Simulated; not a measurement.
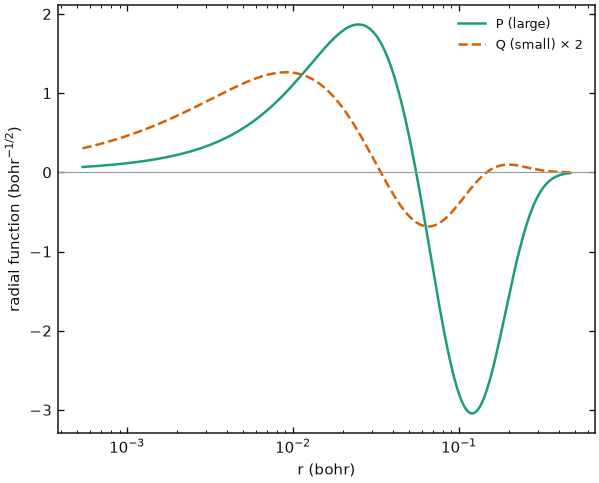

System: the neptunium ion Np⁷⁵⁺, configuration [Ar]. Theory: Dirac Kohn-Sham, LDA (Slater exchange, Perdew-Wang correlation), spin-unpolarised, spherical densities, point nucleus (computed with the in-house radial solver).

The plot shows the large and small radial components of one occupied spinor.

> Which spinor (n, l, j) is it?

It is 3p1/2. The spinor has κ = 1: the large component has l = 1 and 1 radial node (r = 0.0552 bohr), the small one has l = 0. The small component carries 1.2 % of the norm; ⟨r⟩ = 0.127 bohr and the eigenvalue is −11.00 keV. The nodes of P give n − l − 1 and its extent picks the shell; Q has as many nodes as P for κ < 0 and one more for κ > 0.

The run behind this needed 0.09 s of wall time on one thread (processor not recorded).
